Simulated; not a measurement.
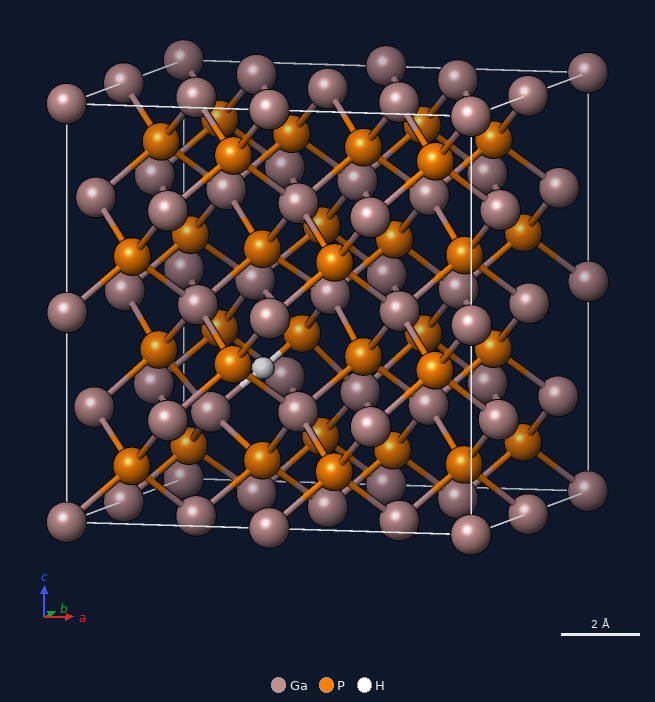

Fig. 1: The structure as given in the input (ball-and-stick view of the cell of the calculation, seen slightly off an axis).

# Single-point calculation of Ga$_{32}$P$_{32}$H (charge +1) (part 1 of 2)

System: Ga$_{32}$P$_{32}$H (defect cell, 65 atoms in the cell, total charge +1).
Method: DFT, HSE06, PAW, plane waves (unnamed code).

### Input file
```yaml
crystal:
  lattice:
    - [10.876976, 0.000000, 0.000000]
    - [0.000000, 10.876976, 0.000000]
    - [0.000000, 0.000000, 10.876976]
  atoms:
    - { symbol: Ga, position: [0.000599, 0.996364, 0.000463] }
    - { symbol: Ga, position: [0.001468, 0.997424, 0.501337] }
    - { symbol: Ga, position: [0.997588, 0.495557, 0.997455] }
    - { symbol: Ga, position: [0.999213, 0.498714, 0.501097] }
    - { symbol: Ga, position: [0.501457, 0.997407, 0.001339] }
    - { symbol: Ga, position: [0.502062, 0.998445, 0.501948] }
    - { symbol: Ga, position: [0.501077, 0.498734, 0.999297] }
    - { symbol: Ga, position: [0.508853, 0.494848, 0.508708] }
    - { symbol: Ga, position: [0.249548, 0.243088, 0.997101] }
    - { symbol: Ga, position: [0.253115, 0.245630, 0.501066] }
    - { symbol: Ga, position: [0.253121, 0.747377, 0.999200] }
    - { symbol: Ga, position: [0.247946, 0.753427, 0.507491] }
    - { symbol: Ga, position: [0.750541, 0.246611, 0.000571] }
    - { symbol: Ga, position: [0.751197, 0.247222, 0.501188] }
    - { symbol: Ga, position: [0.751228, 0.747197, 0.001223] }
    - { symbol: Ga, position: [0.752744, 0.748188, 0.502158] }
    - { symbol: Ga, position: [0.250852, 0.996842, 0.250707] }
    - { symbol: Ga, position: [0.250652, 0.997836, 0.751659] }
    - { symbol: Ga, position: [0.221055, 0.467909, 0.221283] }
    - { symbol: Ga, position: [0.250872, 0.496713, 0.750802] }
    - { symbol: Ga, position: [0.751963, 0.998098, 0.250476] }
    - { symbol: Ga, position: [0.751463, 0.997409, 0.751360] }
    - { symbol: Ga, position: [0.750905, 0.496728, 0.250743] }
    - { symbol: Ga, position: [0.752456, 0.496432, 0.752413] }
    - { symbol: Ga, position: [0.997347, 0.243202, 0.249463] }
    - { symbol: Ga, position: [0.000667, 0.246570, 0.750399] }
    - { symbol: Ga, position: [0.999151, 0.747396, 0.252891] }
    - { symbol: Ga, position: [0.001386, 0.747237, 0.751215] }
    - { symbol: Ga, position: [0.501066, 0.245662, 0.252907] }
    - { symbol: Ga, position: [0.501350, 0.247257, 0.751163] }
    - { symbol: Ga, position: [0.508089, 0.753879, 0.248193] }
    - { symbol: Ga, position: [0.502208, 0.748123, 0.752546] }
    - { symbol: P, position: [0.125506, 0.120885, 0.125390] }
    - { symbol: P, position: [0.126438, 0.122380, 0.625720] }
    - { symbol: P, position: [0.121188, 0.624535, 0.121125] }
    - { symbol: P, position: [0.125714, 0.621468, 0.625991] }
    - { symbol: P, position: [0.625813, 0.122434, 0.126280] }
    - { symbol: P, position: [0.626672, 0.122753, 0.626595] }
    - { symbol: P, position: [0.626047, 0.621554, 0.125720] }
    - { symbol: P, position: [0.629814, 0.623958, 0.629681] }
    - { symbol: P, position: [0.377712, 0.367153, 0.121013] }
    - { symbol: P, position: [0.376005, 0.372061, 0.625984] }
    - { symbol: P, position: [0.375882, 0.872130, 0.125807] }
    - { symbol: P, position: [0.377741, 0.874531, 0.628517] }
    - { symbol: P, position: [0.875146, 0.371507, 0.125474] }
    - { symbol: P, position: [0.876138, 0.372039, 0.625801] }
    - { symbol: P, position: [0.876054, 0.871880, 0.126068] }
    - { symbol: P, position: [0.877100, 0.872807, 0.626710] }
    - { symbol: P, position: [0.375939, 0.120696, 0.375829] }
    - { symbol: P, position: [0.376909, 0.120954, 0.874924] }
    - { symbol: P, position: [0.396092, 0.641463, 0.395760] }
    - { symbol: P, position: [0.375964, 0.621912, 0.874575] }
    - { symbol: P, position: [0.875176, 0.121098, 0.376789] }
    - { symbol: P, position: [0.876103, 0.122052, 0.875995] }
    - { symbol: P, position: [0.874657, 0.621922, 0.375863] }
    - { symbol: P, position: [0.875460, 0.622803, 0.875354] }
    - { symbol: P, position: [0.121100, 0.367178, 0.377901] }
    - { symbol: P, position: [0.125563, 0.371480, 0.874981] }
    - { symbol: P, position: [0.125780, 0.872138, 0.375609] }
    - { symbol: P, position: [0.126297, 0.871841, 0.876035] }
    - { symbol: P, position: [0.626048, 0.372037, 0.375820] }
    - { symbol: P, position: [0.625854, 0.372112, 0.876172] }
    - { symbol: P, position: [0.629065, 0.874948, 0.377734] }
    - { symbol: P, position: [0.626750, 0.872771, 0.876900] }
    - { symbol: H, position: [0.323551, 0.559758, 0.319834] }
  symmetry: { detect: false }
kpoints:
  mp_grid: { grid: [1, 1, 1], shift: [0.25, 0.25, 0.25] }
hamiltonian:
  xc: hse06
total_charge: 1
scf:
  occupations: { method: fermi_dirac, width: 0.01 }
output:
  forces: true
  eigenvalues: true
  populations: true
  charged_corrections: { epsilon: 11.1 }
  eigenstates: { kpoints: [[0.25, 0.25, 0.25]], e_range: [-6.0, 6.0], localisation: true }
```

Run on 8 threads of INTEL XEON PLATINUM @ 2.30GHz, 18 GiB of memory available, shared host.

Launch command:
```bash
dft run in.yaml --threads 8 --pin off --max-ram 17100MiB --runs-dir r --events-out ev --progress --plain
```

### The program's output
```
Pseudopotentials: kind: paw
Functional definition: HSE06
  parameter a = 0.25
  parameter omega = 0.11/bohr
  exchange = pbe_x - a*pbe_x_sr(omega) + a*exact_x_sr(omega)
  correlation = pbe_c
Crystal: 65 atoms, lattice volume = 1286.840 Å³
Basis set: ecut = 420 eV, 25269 PW (Γ), exchange–correlation on 150×150×150 points (8 copies of the dense FFT grid, shifted against one another)
Bands: 353, of which v1, the nominal top of the filled ones, is band 288 counted from 1 (287 counted from 0)
Symmetry: 1 space group operations
k-points: 1
Non-local potential: Ga, projectors of the file, l = 0: 2, l = 1: 2, l = 2: 3, l = 3: 1
Non-local potential: P, projectors of the file, l = 0: 2, l = 1: 2, l = 2: 2
Non-local potential: H, projectors of the file, l = 0: 2, l = 1: 1
PAW form: soft (Blöchl's): semilocal exchange-correlation on the pseudo side does not see the compensation charge
PAW frozen core: Ga, regenerated for the run's functional, and the local potential with it (the file was generated under x = pbe(κ = 0.804, μ = 0.2195149727645171), c = pbe(β = 0.06672455060314922))
PAW frozen core: P, regenerated for the run's functional, and the local potential with it (the file was generated under x = pbe(κ = 0.804, μ = 0.2195149727645171), c = pbe(β = 0.06672455060314922))
PAW one-centre angular grid: Ga, 590 points (default); XC on 64 Gauss nodes
PAW one-centre angular grid: P, 110 points (default); XC on 64 Gauss nodes
PAW one-centre angular grid: H, 110 points (default); XC on 64 Gauss nodes
Initial density: superposition of atomic densities (neutral atoms scaled as one to the charged cell's electrons: chi_scale 0, normalization atom), corrected by the library's trained network
Initial wavefunctions: pseudopotential atomic-orbital guess
Functional: x = pbe(κ = 0.804, μ = 0.2195149727645171), c = pbe(β = 0.06672455060314922), warm-up for x = pbe(κ = 0.804, μ = 0.2195149727645171) + 0.25 (exact − pbe) at short range (hse, ω = 0.20786987370883472 Å⁻¹), c = pbe(β = 0.06672455060314922); HSE06 as pw.x's `hse` composes it (authors' and Libxc's form: `xc: wpbeh`)
SCF iter   1: F=—  HF=-145287.736735 eV  |F-HF|=—  |Δ(HF+E_count)|=         —  Δρ=6.84e-3  dr2=5.36e-1  ethr=1.77e-3  ⟨swp⟩=18.0  Hψ=1544  notcnv=0
preconditioner: auto → none  [insulator: Δε(μ)=1.800 eV  Ē_g=14.124 eV  σ=0.010 eV  W_gap=1.00  n_scr=304 (ndim 8)  ℏωp=24.8 eV  f_vac=0.012  D(μ)=0.00/eV (n_scr^D=0)]
SCF iter   2: F=—  HF=-145287.593840 eV  |F-HF|=—  |Δ(HF+E_count)|=   1.43e-1  Δρ=1.57e-3  dr2=1.20e-1  ethr=9.30e-5  ⟨swp⟩=8.0  Hψ=1340  notcnv=0  defer=5
SCF iter   3: F=—  HF=-145287.571678 eV  |F-HF|=—  |Δ(HF+E_count)|=   2.22e-2  Δρ=1.19e-3  dr2=9.63e-2  ethr=2.09e-5  ⟨swp⟩=8.0  Hψ=1155  notcnv=0  defer=6
iter 4 solved again at ethr=7.23e-7 eV; its pass at ethr=1.67e-5 eV (dr2=4.16e-3 eV) is discarded
SCF iter   4: F=—  HF=-145287.557521 eV  |F-HF|=—  |Δ(HF+E_count)|=   1.42e-2  Δρ=6.88e-4  dr2=4.24e-3  ethr=7.23e-7  ⟨swp⟩=7.0  Hψ=1812  notcnv=0  defer=38
SCF iter   5: F=—  HF=-145287.558787 eV  |F-HF|=—  |Δ(HF+E_count)|=   1.27e-3  Δρ=2.66e-4  dr2=1.04e-3  ethr=7.23e-7  ⟨swp⟩=5.0  Hψ=853  notcnv=0  defer=11
SCF iter   6: F=—  HF=-145287.559510 eV  |F-HF|=—  |Δ(HF+E_count)|=   7.23e-4  Δρ=1.43e-4  dr2=4.39e-4  ethr=1.81e-7  ⟨swp⟩=5.0  Hψ=990  notcnv=0  defer=8
SCF iter   7: F=-145287.559698 eV  HF=-145287.559699 eV  |F-HF|=1.09e-6  |Δ(HF+E_count)|=   1.89e-4  Δρ=4.73e-5  dr2=4.46e-5  ethr=7.62e-8  ⟨swp⟩=4.0  Hψ=733  notcnv=0  defer=8
SCF 1 stopped early in 7 iterations: F = -145287.559698 eV  dr2 = 4.46e-5
  greatest PAW one-centre occupation: 0.994 electrons in one spin orbital (limit 2), on the Ga atom at site 18 (counted from 0), in its partial waves of l = 2
Initial density: handed on by an earlier stage of this run
Initial wavefunctions: those handed on with the density
Functional: x = pbe(κ = 0.804, μ = 0.2195149727645171) + 0.25 (exact − pbe) at short range (hse, ω = 0.20786987370883472 Å⁻¹), c = pbe(β = 0.06672455060314922); HSE06 as pw.x's `hse` composes it (authors' and Libxc's form: `xc: wpbeh`)
Exchange kernel: α = 0.2500, screened, ω = 0.2079 Å⁻¹, Wigner–Seitz truncation, v(0) = 943.5736 eV·Å³, q-mesh 1×1×1, nearest image of the exchange supercell L = 10.88 Å, pair-density grid 48×48×48, without the augmentation charges, whose exchange is taken in its separable form (sized by the pseudopotential files, 75×75×75 at the most), smooth part of the exchange summed in real space on grids 52×4
Frozen-core exchange: fock
SCF iter   1: F=—  HF=-145321.966029 eV  |F-HF|=—  |Δ(HF+E_count)|=         —  Δρ=1.30e-2  dr2=8.87e-1  ethr=7.74e-8  ⟨swp⟩=14.0  Hψ=2339  notcnv=0
preconditioner: auto → none  [insulator: Δε(μ)=2.530 eV  Ē_g=16.624 eV  σ=0.010 eV  W_gap=1.00  n_scr=304 (ndim 8)  ℏωp=24.8 eV  f_vac=0.009  D(μ)=0.00/eV (n_scr^D=0)]
SCF iter   2: F=—  HF=-145321.518070 eV  |F-HF|=—  |Δ(HF+E_count)|=   4.48e-1  Δρ=2.50e-3  dr2=8.47e-2  ethr=7.74e-8  ⟨swp⟩=5.0  Hψ=1702  notcnv=0
SCF iter   3: F=—  HF=-145321.749085 eV  |F-HF|=—  |Δ(HF+E_count)|=   2.31e-1  Δρ=3.27e-3  dr2=5.69e-2  ethr=7.74e-8  ⟨swp⟩=5.0  Hψ=1693  notcnv=0
SCF iter   4: F=—  HF=-145321.743795 eV  |F-HF|=—  |Δ(HF+E_count)|=   5.29e-3  Δρ=1.21e-3  dr2=1.62e-2  ethr=7.74e-8  ⟨swp⟩=5.0  Hψ=1375  notcnv=0
SCF iter   5: F=—  HF=-145321.748558 eV  |F-HF|=—  |Δ(HF+E_count)|=   4.76e-3  Δρ=5.86e-4  dr2=3.45e-2  ethr=7.74e-8  ⟨swp⟩=5.0  Hψ=1396  notcnv=0
SCF iter   6: F=—  HF=-145321.742625 eV  |F-HF|=—  |Δ(HF+E_count)|=   5.93e-3  Δρ=6.86e-5  dr2=5.77e-4  ethr=7.74e-8  ⟨swp⟩=5.0  Hψ=1307  notcnv=0
SCF iter   7: F=—  HF=-145321.750063 eV  |F-HF|=—  |Δ(HF+E_count)|=   7.44e-3  Δρ=2.46e-4  dr2=4.32e-4  ethr=1.65e-8  ⟨swp⟩=5.0  Hψ=1375  notcnv=0
SCF iter   8: F=-145321.749766 eV  HF=-145321.749770 eV  |F-HF|=4.03e-6  |Δ(HF+E_count)|=   2.94e-4  Δρ=2.21e-5  dr2=1.02e-5  ethr=1.65e-8  ⟨swp⟩=4.0  Hψ=1095  notcnv=0
SCF 2 stopped early in 8 iterations: F = -145321.749766 eV  dr2 = 1.02e-5
  Residual-converged pass: ⟨swp⟩=4.0  Hψ=926  notcnv=0  max |occ|·‖R‖ = 5.9e-6 eV (tolerance 6.7e-6 eV)  dr2=1.02e-5  dr2_onsite=2.11e-7  max |Δocc| = 0.0e0
  greatest PAW one-centre occupation: 0.995 electrons in one spin orbital (limit 2), on the Ga atom at site 18 (counted from 0), in its partial waves of l = 2
hybrid outer 1: dexx = +2.805e-1 eV, tail = 6.66e-4 eV
SCF iter   1: F=—  HF=-145321.743743 eV  |F-HF|=—  |Δ(HF+E_count)|=         —  Δρ=4.74e-5  dr2=5.10e-5  ethr=5.78e-7  ⟨swp⟩=11.0  Hψ=945  notcnv=0
preconditioner: auto → none  [insulator: Δε(μ)=2.546 eV  Ē_g=16.432 eV  σ=0.010 eV  W_gap=1.00  n_scr=304 (ndim 8)  ℏωp=24.8 eV  f_vac=0.010  D(μ)=0.00/eV (n_scr^D=0)]
SCF iter   2: F=—  HF=-145321.743744 eV  |F-HF|=—  |Δ(HF+E_count)|=   1.07e-6  Δρ=1.86e-5  dr2=8.04e-6  ethr=7.63e-9  ⟨swp⟩=4.0  Hψ=1079  notcnv=0
SCF iter   3: F=—  HF=-145321.743766 eV  |F-HF|=—  |Δ(HF+E_count)|=   2.24e-5  Δρ=1.48e-5  dr2=5.11e-6  ethr=8.43e-10  ⟨swp⟩=7.0  Hψ=1072  notcnv=0  defer=3
SCF iter   4: F=—  HF=-145321.743765 eV  |F-HF|=—  |Δ(HF+E_count)|=   8.35e-7  Δρ=4.87e-6  dr2=1.29e-6  ethr=8.43e-10  ⟨swp⟩=4.0  Hψ=767  notcnv=0
SCF iter   5: F=—  HF=-145321.743765 eV  |F-HF|=—  |Δ(HF+E_count)|=   3.37e-7  Δρ=2.17e-6  dr2=1.43e-7  ethr=1.88e-10  ⟨swp⟩=4.0  Hψ=716  notcnv=0
SCF iter   6: F=—  HF=-145321.743766 eV  |F-HF|=—  |Δ(HF+E_count)|=   6.47e-7  Δρ=1.73e-6  dr2=7.82e-8  ethr=1.00e-11  ⟨swp⟩=6.0  Hψ=1325  notcnv=0  defer=6
SCF iter   7: F=-145321.743766 eV  HF=-145321.743766 eV  |F-HF|=1.01e-8  |Δ(HF+E_count)|=   1.88e-8  Δρ=4.78e-7  dr2=1.40e-8  ethr=1.00e-11  ⟨swp⟩=4.0  Hψ=771  notcnv=0  defer=1
SCF 3 converged in 7 iterations: F = -145321.743766 eV  dr2 = 1.40e-8
  Residual-converged pass: ⟨swp⟩=3.0  Hψ=734  notcnv=0  max |occ|·‖R‖ = 2.3e-6 eV (tolerance 2.5e-6 eV)  dr2=1.48e-8  dr2_onsite=2.57e-9  max |Δocc| = 0.0e0
```

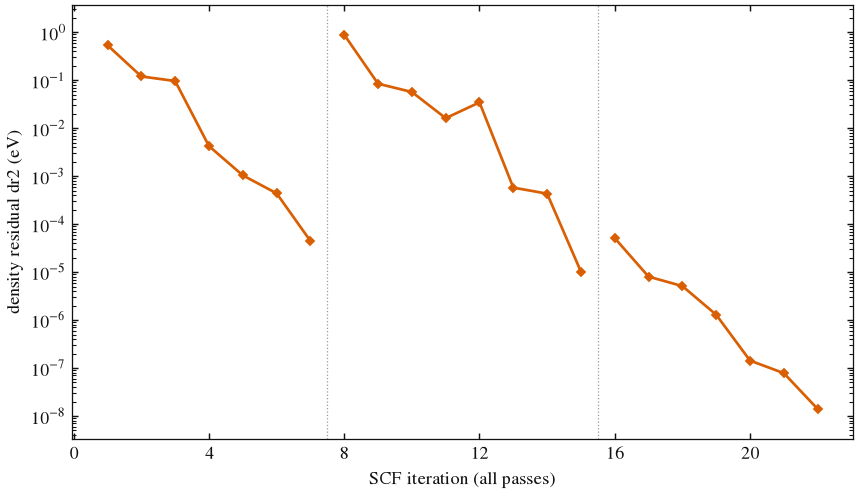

Fig. 2: Convergence of the self-consistent field: density residual dr2 against the SCF iteration. The run starts with a semilocal functional; after that each stretch between dotted lines is one SCF of the hybrid functional between two exact rebuilds of the exchange operator by the outer loop. Early passes are stopped at a loose threshold. The passes take 7, 8 and 7 iterations.

A run of the HSE06 single point behind this (65 atoms in its input) needed 22 s (wall time) on one NVIDIA GB200 GPU, with 8 threads of Arm Neoverse V2. The machine was shared with other jobs. The unnamed code was a development build.
